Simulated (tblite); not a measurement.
# C2H6ClSi− (SMILES C[Si-](C)Cl): GFN1-xTB

What is the energy change on altering one bond length of C2H6ClSi− at GFN1-xTB? Input form: an ASE script.

The calculation is run with tblite 0.8.0.

5 further runs of the same task are left out: 1 that didn't finish, 4 set aside as unsound or not needed.

### Step 1. Starting point

C2H6ClSi−: 10 atoms, total charge -1, spin state singlet. SMILES: `C[Si-](C)Cl`. Geometry: relaxed at GFN2-xTB.

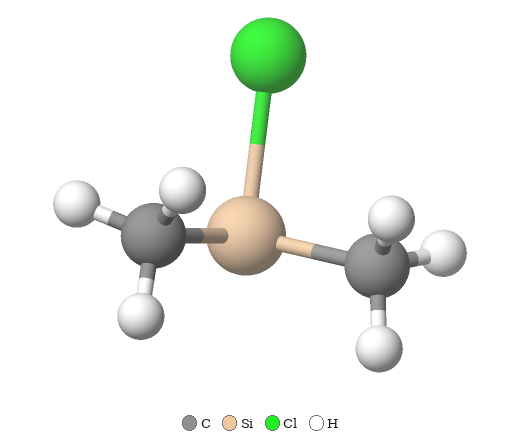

The structure, seen from a chosen angle (carbon grey, silicon light orange, chlorine green, hydrogen white).

### Step 2. Energy and forces at GFN1-xTB

script.py

```python
import json
import numpy as np
from ase import Atoms
from ase.units import Bohr
from tblite.ase import TBLite
from ase.units import kJ, mol as mol_
from ase.units import Debye

system = Atoms(["C", "Si", "C", "Cl", "H", "H", "H", "H", "H", "H"], positions=Bohr * np.array([
    [-0.409919, 2.499314, -1.260561],
    [-2.010952, -0.625329, -0.275314],
    [0.507524, -1.901953, 2.030737],
    [-0.775714, -2.972974, -3.755396],
    [-1.377440, 3.340261, -2.875275],
    [-0.531126, 3.861580, 0.291093],
    [1.584101, 2.303236, -1.770012],
    [0.438114, -0.831914, 3.799200],
    [2.442093, -1.799681, 1.310109],
    [0.133301, -3.872502, 2.505418],
]))
start = system.get_positions()

system.calc = TBLite(
    method="GFN1-xTB",
    charge=-1,
    multiplicity=1,
    accuracy=0.1,
    spin_polarization=1.0,
    verbosity=0,
)
print(f"Energy: {system.get_potential_energy() / (kJ / mol_):.6f} kJ/mol")
print(f"Dipole: {np.linalg.norm(system.get_dipole_moment()) / Debye:.4f} D")
for a, q in zip(system, system.get_charges()):
    print(f"{a.symbol}{a.index + 1} {q:+.4f}")
print("Forces (eV/angstrom):")
for a, F in zip(system, system.get_forces()):
    print(f"{a.symbol:<2} {F[0]:11.6f} {F[1]:11.6f} {F[2]:11.6f}")
json.dump(dict(energy=system.get_potential_energy(), forces=system.get_forces().tolist(), dipole=system.get_dipole_moment().tolist(), charges=system.get_charges().tolist(),
               symbols=system.get_chemical_symbols(), start=start.tolist(), final=system.positions.tolist()), open("results.json", "w"))
```

Command:

```
$ python script.py
```

Log:

```text
Energy: -36224.072772 kJ/mol
Dipole: 7.7840 D
C1 -0.1516
Si2 -0.2442
C3 -0.1516
Cl4 -0.4428
H5 -0.0039
H6 -0.0108
H7 +0.0097
H8 -0.0109
H9 +0.0097
H10 -0.0037
Forces (eV/angstrom):
C     0.071073   -0.064947    0.022356
Si   -0.393017   -0.664888   -0.786931
C     0.048410    0.057063   -0.066173
Cl   -0.185958    0.469018    0.676977
H     0.007720    0.166121   -0.087550
H     0.055517    0.128231   -0.021691
H     0.107934    0.082856   -0.019833
H     0.089839   -0.036216    0.104566
H     0.135627   -0.007909    0.047555
H     0.062853   -0.129328    0.130723
```

Wall time 0.43 s (1 thread of Intel Xeon at 2.50GHz (Skylake/Cascade Lake), shared host).

### Step 3. The distorted shape

calc.py

```python
# GFN1-xTB energy and gradient with ASE
import json
import numpy as np
from ase import Atoms
from ase.units import Bohr
from tblite.ase import TBLite
from ase.units import Debye

mol = Atoms(["C", "Si", "C", "Cl", "H", "H", "H", "H", "H", "H"], positions=Bohr * np.array([
    [-0.353798, 2.794835, -1.331749],
    [-1.954831, -0.329808, -0.346502],
    [0.563645, -1.606432, 1.959550],
    [-0.719593, -2.677453, -3.826584],
    [-1.321319, 3.635782, -2.946463],
    [-0.475005, 4.157101, 0.219906],
    [1.640222, 2.598757, -1.841200],
    [0.494235, -0.536393, 3.728012],
    [2.498214, -1.504160, 1.238921],
    [0.133301, -3.872502, 2.505418],
]))
start = mol.get_positions()

mol.calc = TBLite(
    method="GFN1-xTB",
    charge=-1,
    accuracy=0.1,
    spin_polarization=1.0,
    verbosity=0,
)
print(f"Energy: {mol.get_potential_energy():.6f} eV")
print(f"Dipole: {np.linalg.norm(mol.get_dipole_moment()) / Debye:.4f} D")
for a, q in zip(mol, mol.get_charges()):
    print(f"{a.symbol}{a.index + 1} {q:+.4f}")
print("Forces (eV/angstrom):")
for a, F in zip(mol, mol.get_forces()):
    print(f"{a.symbol:<2} {F[0]:11.6f} {F[1]:11.6f} {F[2]:11.6f}")
json.dump(dict(energy=mol.get_potential_energy(), forces=mol.get_forces().tolist(), dipole=mol.get_dipole_moment().tolist(), charges=mol.get_charges().tolist(),
               symbols=mol.get_chemical_symbols(), start=start.tolist(), final=mol.positions.tolist()), open("results.json", "w"))
```

Command:

```
$ python calc.py
```

Log:

```text
Energy: -375.148599 eV
Dipole: 7.5130 D
C1 -0.1515
Si2 -0.2463
C3 -0.1258
Cl4 -0.4418
H5 -0.0032
H6 -0.0110
H7 +0.0095
H8 -0.0115
H9 +0.0092
H10 -0.0277
Forces (eV/angstrom):
C     0.094295   -0.073064    0.040595
Si   -0.407553   -0.755628   -0.764250
C    -0.512026   -2.627167    0.528157
Cl   -0.186757    0.478958    0.685802
H     0.005108    0.155290   -0.082782
H     0.055374    0.126879   -0.023325
H     0.109235    0.085206   -0.021003
H     0.063005   -0.212146    0.127392
H     0.087286   -0.175458    0.098277
H     0.692034    2.997130   -0.588864
```

It took 0.47 s on 1 thread of Intel Xeon at 2.50GHz (Skylake/Cascade Lake), shared host.

### Step 4. Summary of results

Level: GFN1-xTB.

| quantity | value |
| --- | --- |
| first shape: total energy | -13.79702 Eh |
| first shape: largest force on an atom | 1.103 eV/Å |
| distorted shape: total energy | -13.78646 Eh |
| distorted shape: largest force on an atom | 3.132 eV/Å |
| energy change with the C3–H10 bond stretched from 1.091 to 1.254 Å | 0.287 eV |

**Reading.** With the C3–H10 bond stretched from 1.091 to 1.254 Å the energy rises by 0.29 eV (6.6 kcal/mol). The first shape isn't relaxed at this level, so the change isn't measured from a minimum. The largest force (first shape) is 1.10 eV/Å: the shape isn't a stationary point for this species at this level. Mulliken charges (first shape) run from -0.44 on Cl4 to +0.01 on H9. Mulliken charges (distorted shape) run from -0.44 on Cl4 to +0.01 on H7.
